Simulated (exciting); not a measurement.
# InF3: the In L₃ edge from the Bethe–Salpeter equation

How far do the exchange and direct terms reshape the In L₃ edge of InF3?

Main program and level: exciting sodium; X-ray absorption, core-level Bethe-Salpeter equation, exchange and statically screened direct term, Tamm-Dancoff, all-electron LAPW+lo LDA.

**1. The starting structure**

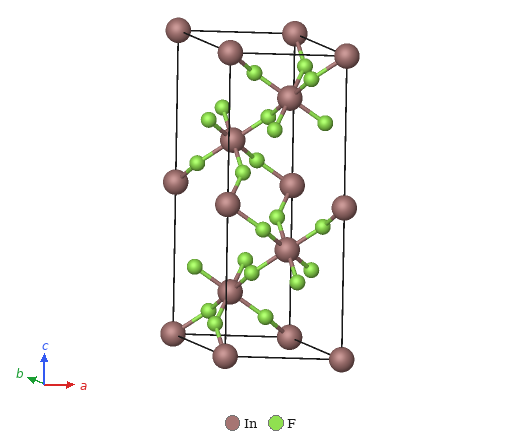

The cell as given, slightly off an axis (indium brown, fluorine green). This picture shows the conventional cell, with its axes. Bonds to atoms that aren't drawn are left out. Some periodic images of atoms are drawn too.

Structure file:

```xyz
8
Lattice="2.7052 1.5618 4.7925 -2.7052 1.5618 4.7925 0.0000 -3.1236 4.7925" Properties=species:S:1:pos:R:3 pbc="T T T"
In    0.0000    0.0000    0.0000
In    0.0000    0.0000    7.1888
F     1.6458   -0.2730    8.3869
F    -1.0593   -1.2888    8.3869
F    -0.5865    1.5618    8.3869
F    -1.6458    0.2730    5.9906
F     1.0593    1.2888    5.9906
F     0.5865   -1.5618    5.9906
```

Differences between curves are given as r.m.s. difference over r.m.s. height.

**2. The self-consistent potential**

The species files are the program's own, with muffin-tin radii set in the input.

File input.xml:

```
<input>
  <title>InF3</title>
  <structure speciespath="." autormt="false" epslat="1.0e-5">
    <crystal>
      <basevect>5.1119926251 2.9514103182 9.0565124506</basevect>
      <basevect>-5.1119926251 2.9514103182 9.0565124506</basevect>
      <basevect>0.0000000000 -5.9028206364 9.0565124506</basevect>
    </crystal>
    <species speciesfile="In.xml" rmt="2.183">
      <atom coord="0.0000000000 0.0000000000 0.0000000000"/>
      <atom coord="0.5000000000 0.5000000000 0.5000000000"/>
    </species>
    <species speciesfile="F.xml" rmt="1.582">
      <atom coord="0.8584000000 0.2500000000 0.6416000000"/>
      <atom coord="0.2500000000 0.6416000000 0.8584000000"/>
      <atom coord="0.6416000000 0.8584000000 0.2500000000"/>
      <atom coord="0.1416000000 0.7500000000 0.3584000000"/>
      <atom coord="0.7500000000 0.3584000000 0.1416000000"/>
      <atom coord="0.3584000000 0.1416000000 0.7500000000"/>
    </species>
  </structure>
  <groundstate do="fromscratch" xctype="LDA_PW" ngridk="3 3 3" rgkmax="6.5" gmaxvr="14" nempty="8" swidth="0.001" maxscl="100" epsengy="1e-5"/>
</input>
```

Run with:

```bash
$ OMP_NUM_THREADS=1 mpirun -n 4 exciting
```

The log of the run:

```text
EXCITING SODIUM started
********************************************************************************
* Ground-state run starting from atomic densities                              *
********************************************************************************
+ Starting initialization                                                      +
 Lattice vectors (cartesian) :
      5.1119926251      2.9514103182      9.0565124506
     -5.1119926251      2.9514103182      9.0565124506
      0.0000000000     -5.9028206364      9.0565124506
 Reciprocal lattice vectors (cartesian) :
      0.6145534401      0.3548125941      0.2312584578
     -0.6145534401      0.3548125941      0.2312584578
      0.0000000000     -0.7096251882      0.2312584578
 Unit cell volume                           :     819.8455594899
 Brillouin zone volume                      :       0.3025572446
 Species :    1 (In)
     parameters loaded from                 :    In.xml
     name                                   :    indium
     nuclear charge                         :     -49.00000000
     electronic charge                      :      49.00000000
     atomic mass                            :  209300.41010000
     muffin-tin radius                      :       2.18300000
     # of radial points in muffin-tin       :     400
     atomic positions (lattice) :
       1 :   0.00000000  0.00000000  0.00000000
       2 :   0.50000000  0.50000000  0.50000000
 Species :    2 (F)
     parameters loaded from                 :    F.xml
     name                                   :    fluorine
     nuclear charge                         :      -9.00000000
     electronic charge                      :       9.00000000
     atomic mass                            :   34631.97043000
     muffin-tin radius                      :       1.58200000
     # of radial points in muffin-tin       :     250
     atomic positions (lattice) :
       1 :   0.85840000  0.25000000  0.64160000
       2 :   0.25000000  0.64160000  0.85840000
       3 :   0.64160000  0.85840000  0.25000000
       4 :   0.14160000  0.75000000  0.35840000
       5 :   0.75000000  0.35840000  0.14160000
       6 :   0.35840000  0.14160000  0.75000000
 Total number of atoms per unit cell        :       8
 Spin treatment                             :    spin-unpolarised
 Number of Bravais lattice symmetries       :      12
 Number of crystal symmetries               :      12
 k-point grid                               :       3    3    3
 Total number of k-points                   :       6
 k-point set is reduced with crystal symmetries
 R^MT_min * |G+k|_max (rgkmax)              :       6.50000000
 Species with R^MT_min                      :       2 (F)
 Maximum |G+k| for APW functions            :       4.10872314
 Maximum |G| for potential and density      :      14.00000000
 G-vector grid sizes                        :      50    50    50
 Total number of G-vectors                  :   38003
 Maximum angular momentum used for
     APW functions                          :       8
     computing H and O matrix elements      :       8
     potential and density                  :       8
     inner part of muffin-tin               :       2
 Total nuclear charge                       :    -152.00000000
 Total electronic charge                    :     152.00000000
 Total core charge                          :      72.00000000
 Total valence charge                       :      80.00000000
 Number of empty states                     :       8
 Total number of valence states             :      49
 Maximum Hamiltonian size                   :    1033
 Maximum number of plane-waves              :     969
 Total number of local-orbitals             :      64
 Exchange-correlation type                  :       3
     Perdew-Wang, Phys. Rev. B 45, 13244 (1992)
 Smearing scheme                            :    Gaussian
 Smearing width                             :       0.00100000
 Using multisecant Broyden potential mixing
+ Ending initialization                                                        +
********************************************************************************
* Groundstate module started                                                   *
********************************************************************************
 Output level for this task is set to normal
+ Self-consistent loop started                                                 +
 Density and potential initialised from atomic data
+ SCF iteration number :    1                                                  +
 Total energy                               :    -12350.26860351
 _______________________________________________________________
 Fermi energy                               :        -0.02193547
 Kinetic energy                             :     12949.76282090
 Coulomb energy                             :    -24930.21726391
 Exchange energy                            :      -356.47378950
 Correlation energy                         :       -13.34037100
 DOS at Fermi energy (states/Ha/cell)       :         0.00000000
 Electron charges :
     core                                   :        72.00000000
     core leakage                           :         0.00280696
     valence                                :        80.00000000
     interstitial                           :         9.15766424
     charge in muffin-tin spheres :
                  atom     1    In          :        46.11183515
                  atom     2    In          :        46.11183515
                  atom     3     F          :         8.43644424
                  atom     4     F          :         8.43644424
                  atom     5     F          :         8.43644424
                  atom     6     F          :         8.43644424
                  atom     7     F          :         8.43644424
                  atom     8     F          :         8.43644424
     total charge in muffin-tins            :       142.84233576
     total charge                           :       152.00000000
 Estimated fundamental gap                  :         0.20845669
        valence-band maximum at    1      0.0000  0.0000  0.0000
     conduction-band minimum at    1      0.0000  0.0000  0.0000
[... further iterations ...]
| Convergence targets achieved. Performing final SCF iteration                 +
 Total energy                               :    -12352.55940393
 _______________________________________________________________
 Fermi energy                               :        -0.00184706
 Kinetic energy                             :     12941.80215847
 Coulomb energy                             :    -24925.60763840
 Exchange energy                            :      -355.45522534
 Correlation energy                         :       -13.29869866
 DOS at Fermi energy (states/Ha/cell)       :         0.00000000
 Electron charges :
     core                                   :        72.00000000
     core leakage                           :         0.00276536
     valence                                :        80.00000000
     interstitial                           :        10.22596754
     charge in muffin-tin spheres :
                  atom     1    In          :        46.32413617
                  atom     2    In          :        46.32413617
                  atom     3     F          :         8.18762669
                  atom     4     F          :         8.18762669
                  atom     5     F          :         8.18762669
                  atom     6     F          :         8.18762669
                  atom     7     F          :         8.18762669
                  atom     8     F          :         8.18762669
     total charge in muffin-tins            :       141.77403246
     total charge                           :       152.00000000
 Estimated fundamental gap                  :         0.15679204
        valence-band maximum at    3      0.3333  0.3333  0.0000
     conduction-band minimum at    1      0.0000  0.0000  0.0000
+ Self-consistent loop stopped                                                 +
 STATE.OUT is written
********************************************************************************
* Groundstate module stopped                                                   *
********************************************************************************
 Total time spent (seconds)                 :        89.49
- CAUTION! Warnings have been written in file WARNING.OUT !                    -
| EXCITING SODIUM stopped                                                      =
```

The job ended after 92 s (4 MPI ranks of Intel Xeon at 2.70GHz, shared host).

The warnings file holds hints only, no warning.

The mesh shows a gap of 4.27 eV. Core levels (Dirac, from the valence top):

| atom | level | energy (eV) |
| --- | --- | --- |
| In | 2s1/2 | -4139.1 |
| In | 2p1/2 | -3861.6 |
| In | 2p3/2 | -3651.0 |
| In | 3s1/2 | -777.8 |
| In | 3p1/2 | -665.6 |
| In | 3p3/2 | -627.6 |
| In | 3d3/2 | -428.4 |
| In | 3d5/2 | -420.6 |
| In | 4s1/2 | -110.7 |
| F | 1s1/2 | -646.9 |

**3. A richer basis for the empty states**

Each species file gets more local orbitals, built from u and its energy derivative at 0.15 Ha and u at 0.9 Ha.

input.xml is that of step 2.

File SPECIES.xml, added lines:

```
<lo l="L">  <!-- L = 0, 1, 2 -->
  <wf matchingOrder="0" trialEnergy="0.1500" searchE="false"/>
  <wf matchingOrder="1" trialEnergy="0.1500" searchE="false"/>
  <wf matchingOrder="0" trialEnergy="0.9000" searchE="false"/>
</lo>
```

Run with:

```bash
$ OMP_NUM_THREADS=1 mpirun -n 4 exciting
```

The log of the run:

```text
EXCITING SODIUM started
********************************************************************************
* Ground-state run starting from atomic densities                              *
********************************************************************************
+ Starting initialization                                                      +
[... lattice and species ...]
 Spin treatment                             :    spin-unpolarised
 Number of Bravais lattice symmetries       :      12
[...]
+ Self-consistent loop stopped                                                 +
 STATE.OUT is written
********************************************************************************
* Groundstate module stopped                                                   *
********************************************************************************
 Total time spent (seconds)                 :        86.05
- CAUTION! Warnings have been written in file WARNING.OUT !                    -
| EXCITING SODIUM stopped                                                      =
[key lines of the parts left out:]
Total energy                               :    -12352.56229362
Fermi energy                               :        -0.00100139
```

The job ended after 87 s (4 MPI ranks).

Against the first ground state the total energy moves by -10 meV an atom and the gap by -0.01 eV.

(Part 1 of 3 ends here.)

[Banner, clock and machine lines of the logs are left out without a mark of their own.]

[Logs are printed without paths, hosts, clocks, repeated set-up lines and the standing remarks that a program may print on its own settings, such as how far it seeks lower states.]

[Hosts, paths, dates, database ids (printed as entryN), source tags and the programs' standing remarks are cut or masked in the printed files.]
